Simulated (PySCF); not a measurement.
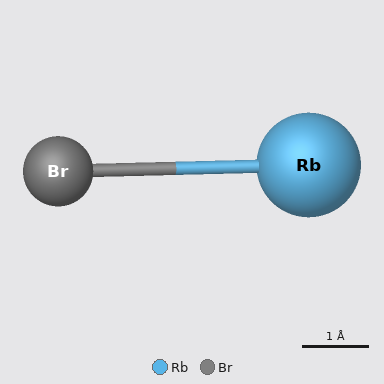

A diatomic species, drawn at its MP2/3-21G (UHF) bond length. Charge +1, doublet. Singly occupied orbitals: π↑. Program: PySCF 2.14.0; non-relativistic.

Give the equilibrium distance, the harmonic wavenumber and the dissociation energy to ground-configuration atoms with HF/3-21G (UHF); MP2/3-21G (UHF).

The species is RbBr⁺.

```json
{"level": "HF/3-21G (UHF)", "r_e (Å)": "3.876", "ω_e (cm⁻¹)": "51", "D_e (eV)": "0.18"}
{"level": "MP2/3-21G (UHF)", "r_e (Å)": "3.875", "ω_e (cm⁻¹)": "53", "D_e (eV)": "0.20"}
```
